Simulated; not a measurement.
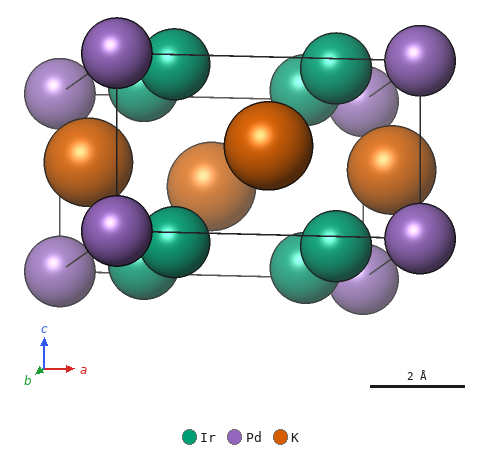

Starting frame of a dynamics run of a 7-atom cell of K2Ir4Pd. The picture is a spheres-only view of the simulation cell, seen from a free direction.

Theory: DFT, PAW plane waves, PBE.

Input file:
```yaml
crystal:
  lattice:
    - [6.590726, 0.0, 0.0]
    - [0.0, 6.590726, 0.0]
    - [0.0, 0.0, 3.8331]
  atoms:
    - { symbol: Ir, position: [0.23323, 0.23323, 0.0] }
    - { symbol: Ir, position: [0.76677, 0.23323, 0.0] }
    - { symbol: Ir, position: [0.76677, 0.76677, 0.0] }
    - { symbol: Ir, position: [0.23323, 0.76677, 0.0] }
    - { symbol: Pd, position: [0.0, 0.0, 0.0] }
    - { symbol: K, position: [0.5, 0.0, 0.5] }
    - { symbol: K, position: [0.0, 0.5, 0.5] }
kpoints:
  mp_grid: { grid: [2, 2, 4] }
magnetization:
  spin_polarized: false
scf:
  occupations: { method: fermi_dirac, width: 0.05 }
hamiltonian:
  pseudopotentials: { kind: paw }
  xc: pbe
basis:
  ecutwfc: 420
md:
  timestep: 1.5
  n_steps: 30
  ensemble: nvt_nose_hoover
  temperature: 600.0
  initial_velocities: maxwell_boltzmann
  seed: 609720
```

Launched with:
```bash
dft run input.yaml --threads 2 --pin off --max-ram 2560MiB --backend cpu --events-out ev --progress --plain --runs-dir out
```

> Predict how the run goes.

Over the second half the temperature averages 3517 K (spread ±533 K). That is above the set 600 K, because the structure releases potential energy faster than the thermostat removes it. The potential energy is still drifting at the end, so the run hasn't reached equilibrium. The potential energy in the second half lies on average 377 meV per atom below the first frame. The first frame is far from relaxed (forces up to 6.6 eV/Å), so much of the motion is the structure settling. In the second half of the run the atoms are, in the root-mean-square, this far from where they began (common drift taken out): Ir 0.18 Å, K 0.12 Å, Pd 0.11 Å. The run lasts only 45 fs, too short to tell vibration from diffusion. The conserved quantity stays between −0.16 and 0.00043 meV per atom of its start. A straight-line fit has a slope that amounts to −0.2 meV per atom over 45 fs (under 0.1 % of the mean kinetic energy), and the ripple about it is under 0.1 % of the kinetic energy's fluctuation. With a drift under 2 % and a ripple under 7 %, the integration is accurate.

Along the run (each row but the first and the last is the mean over the interval that it begins):

```
time (fs)  potential energy (meV/atom)  T (K)
      0.0                          0.0    600
      4.5                        -12.7    715
      9.0                        -45.3   1007
     13.5                        -96.1   1461
     18.0                       -160.9   2027
     22.5                       -232.9   2630
     27.0                       -305.2   3184
     31.5                       -373.0   3621
     36.0                       -434.9   3910
     40.5                       -490.9   4053
     45.0                       -525.2   4079
```

The paths of the atoms, magnified 2 times:

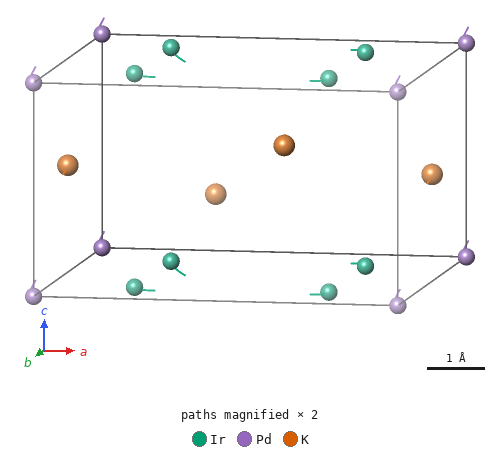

Limits of the set-up: the k-point mesh is coarse for a cell with partly filled bands.

Cost: the run behind this (7 atoms in its input) took 3.3 min of wall time on 2 threads (processor not recorded). The program was a development build.
